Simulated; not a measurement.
**C5H6ClN (SMILES Cn1ccc(Cl)c1): density, localisation and related maps**

Input

```
crystal:
  periodic: [false, false, false]
  atoms:
    - {symbol: C, position_ang: [-1.150461, -1.668140, -0.191725]}
    - {symbol: C, position_ang: [1.243826, -1.825589, 0.527646]}
    - {symbol: C, position_ang: [2.230186, -0.949003, 0.948278]}
    - {symbol: C, position_ang: [1.657582, 0.348366, 0.878510]}
    - {symbol: C, position_ang: [0.354812, 0.231525, 0.422134]}
    - {symbol: Cl, position_ang: [2.448037, 1.831654, 1.274436]}
    - {symbol: N, position_ang: [0.120365, -1.106023, 0.206747]}
    - {symbol: H, position_ang: [-1.847568, -1.742331, 0.659853]}
    - {symbol: H, position_ang: [-0.989351, -2.673418, -0.603947]}
    - {symbol: H, position_ang: [-1.611017, -1.044323, -0.971676]}
    - {symbol: H, position_ang: [1.255912, -2.910272, 0.428581]}
    - {symbol: H, position_ang: [3.242822, -1.198698, 1.257465]}
    - {symbol: H, position_ang: [-0.403697, 0.988681, 0.236009]}
basis:
  gaussian:
    orbitals: def2-SVPD
hamiltonian:
  xc: pbe0
output: {forces: true, orbitals: {seedname: orbitals}}
```

Run with:

```sh
dft run input.yaml --threads 4 --pin off --max-ram 7830MiB --events-out events.jsonl --progress --plain --runs-dir runs
```

Geometry: r2SCAN-D4/def2-SVP.

Theory: isolated molecule in a Gaussian basis; Kohn-Sham density functional theory, functional PBE0.

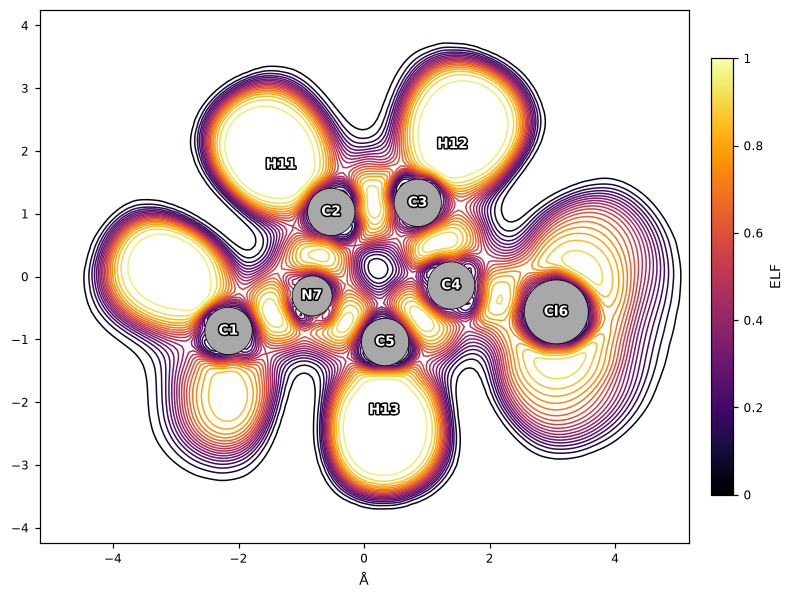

Figure 1. ELF on the plane of atoms C4, C3 and H12. Grey discs cover the atomic cores.

Question: Describe what can be read from this map.

Answer:
- The plane passes through C, Cl, N and H nuclei.
- C–N (1.37 Å): the ELF peaks at about 0.90 between the atoms (a covalent bond).
- C–C (1.39 Å): the ELF peaks at about 0.95 between the atoms, as expected for a covalent bond.
- C–Cl (1.73 Å): the ELF peaks at about 0.90 between the atoms: a shared electron pair.
- C–H (1.09 Å): the ELF climbs to about 1 towards the hydrogen, as it does in any bond to H: an ordinary covalent bond to hydrogen.
- C–N (1.45 Å): the ELF peaks at about 0.95 between the atoms (a covalent bond).
- The ELF also peaks beside Cl6, away from the bonds: lone-pair regions.

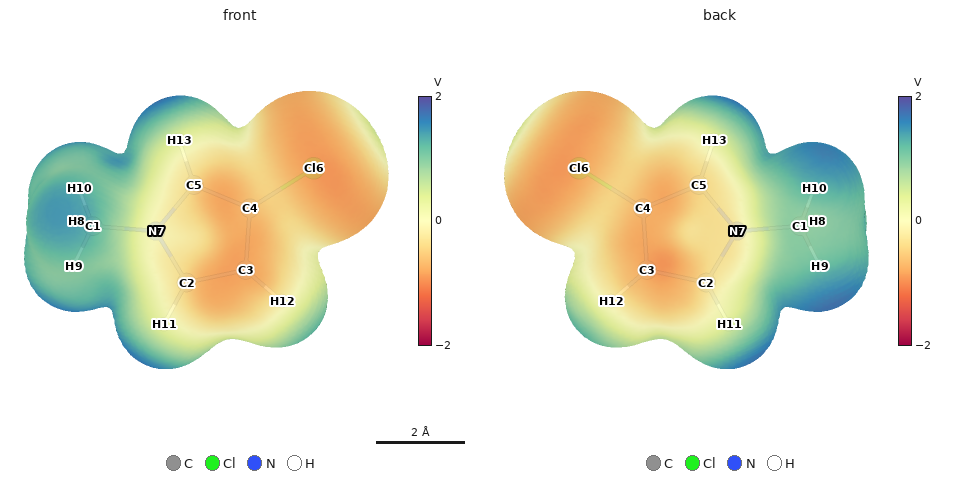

Figure 2. The molecular electrostatic potential painted on the density surface at 0.004 e/bohr³, seen from the front and from behind; the colour scale runs from red (negative) to blue (positive).

Question: Which sites attract a positive test charge, and which a negative one?

Answer: A positive charge is drawn to the negative regions and a negative charge to the positive ones. The most negative region (about −0.9 V, or −21 kcal/mol for a unit charge) lies over C3 and Cl6, the most positive (about +1.7 V, or +39 kcal/mol for a unit charge) over H9, H10, H11 and H13. Cl6 shows a σ-hole: about +0.5 V, or +12 kcal/mol for a unit charge at the tip opposite its bond, against about −0.8 V, or −18 kcal/mol for a unit charge on its flanks.

Question: What dipole moment does the calculation give?

Answer: Its dipole moment is 3.86 D.

Run time: the run behind this (13 atoms in its input) needed 4.8 s of wall time on 4 threads of Arm Neoverse V1. The host was shared, and the program was a development build.
